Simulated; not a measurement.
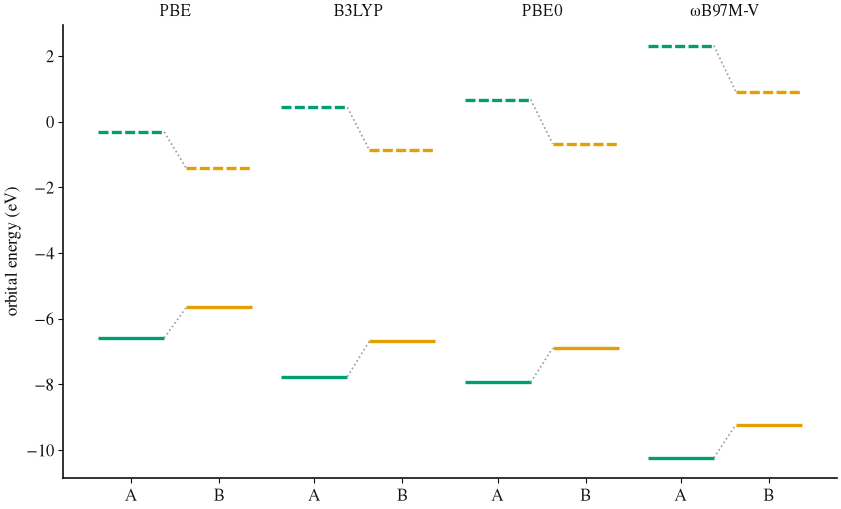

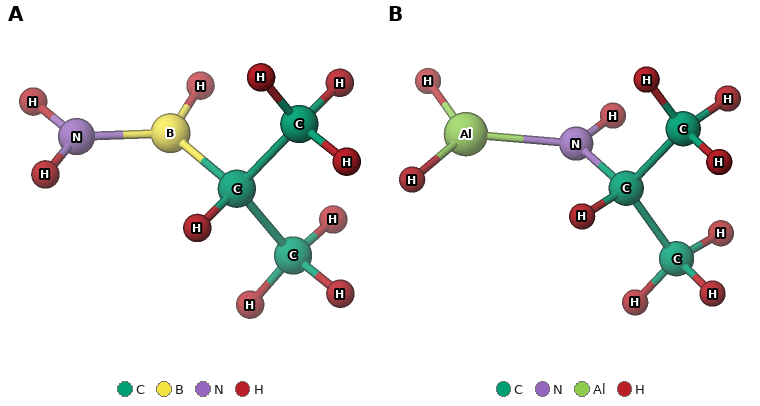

One change: A, C₃H₁₀BN (SMILES CC(C)BN), becomes B, C₃H₁₀AlN (SMILES CC(C)[NH][AlH2]). BNH₃ (bound through B) on C is replaced by AlNH₃ (bound through N). HOMO (solid) and LUMO (dashed) computed in def2-TZVPP at PBE0-D4/def2-TZVP geometries, both minima by their frequencies, gas phase. Empty levels above zero depend strongly on the basis.

Question: What does the change do to HOMO and LUMO?

Answer: PBE: the HOMO rises by 0.93 eV, the LUMO falls by 1.10 eV, and the separation goes from 6.27 to 4.24 eV. B3LYP: the HOMO rises by 1.09 eV, the LUMO falls by 1.31 eV, and the separation goes from 8.20 to 5.80 eV. PBE0: the HOMO rises by 1.04 eV, the LUMO falls by 1.34 eV, and the separation goes from 8.61 to 6.23 eV. ωB97M-V: the HOMO rises by 1.01 eV, the LUMO falls by 1.40 eV, and the separation goes from 12.55 to 10.14 eV.

Question: Do the functionals agree on the effect?

Answer: They agree on the direction for both levels; the HOMO shift lies between 0.93 and 1.09 eV and the LUMO shift between −1.40 and −1.10 eV, while the separations themselves differ by up to 6.3 eV between functionals.

Caveats: one conformer of each flexible molecule.
